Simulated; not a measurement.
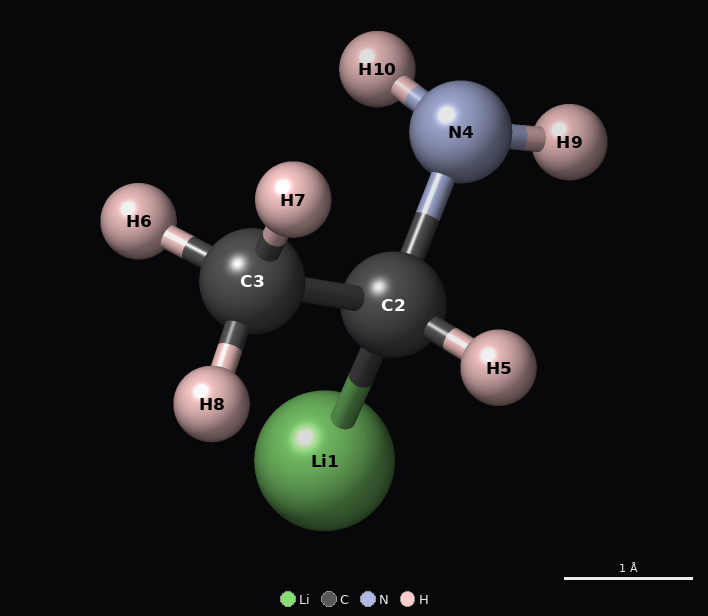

Orthographic view with a scale bar. The computed structure is the end point of a PBE0-D4/def2-TZVP optimisation. No frequency run is at hand to confirm it as a minimum.

Write Cartesian coordinates in Å in the frame of the picture: x to the right, y up, z towards the viewer, origin at the mean of the atomic positions.

```xyz
10
C2H6LiN
Li  -0.22  -1.59  -1.72
C    0.33  -0.36  -0.18
C   -0.78  -0.18   0.85
N    0.85   0.99  -0.51
H    1.15  -0.86   0.35
H   -1.68   0.29   0.42
H   -0.46   0.46   1.68
H   -1.10  -1.14   1.26
H    1.71   0.91  -1.05
H    0.20   1.49  -1.10
```

The PBE0-D4/def2-TZVP relaxation behind this (10 atoms in its input) took 27 s of wall time on 2 threads of Arm Neoverse V1. The host was shared, so the time is rough. The program was a development build.
